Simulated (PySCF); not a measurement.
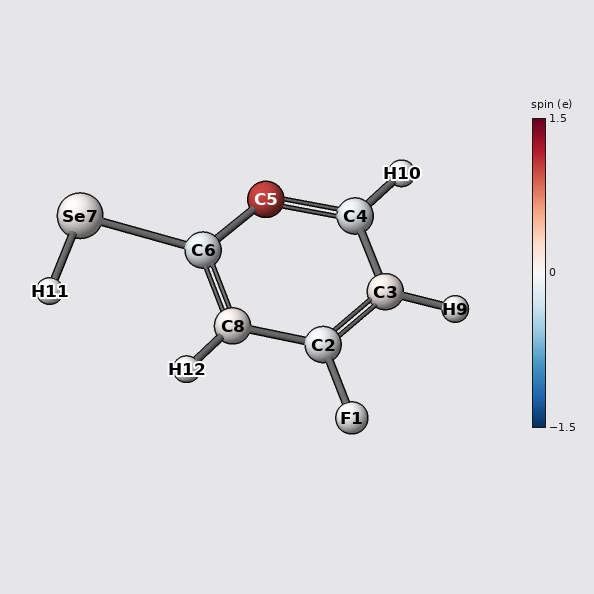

Atoms are coloured by their Mulliken spin populations. The species is neutral and a spin doublet. The computed structure is the end point of a GFN2-xTB optimisation. No frequency run is at hand to confirm it as a minimum. Level of theory: UKS B3LYP, def2-TZVP-core on Se, pcH-1 on C F H, non-relativistic (PySCF 2.14.0).

List the Mulliken spin populations.

| atom | value (e) |
| --- | --- |
| F1 | 0.00 |
| C2 | −0.04 |
| C3 | 0.06 |
| C4 | −0.07 |
| C5 | 1.02 |
| C6 | −0.09 |
| Se7 | 0.03 |
| C8 | 0.06 |
| H9 | 0.01 |
| H10 | 0.02 |
| H11 | 0.00 |
| H12 | 0.01 |

Mulliken values depend strongly on the basis set. The geometry is semi-empirical. Around Se such bond lengths and angles can be off by a tenth of an ångström or more and by several degrees, and values that hang on the shape move with them.

Cost: the PySCF run behind this (12 atoms in its input) took 2.5 min of wall time on one thread of Arm Neoverse V2, with a peak memory of 1.3 GiB. The host was shared with other jobs.
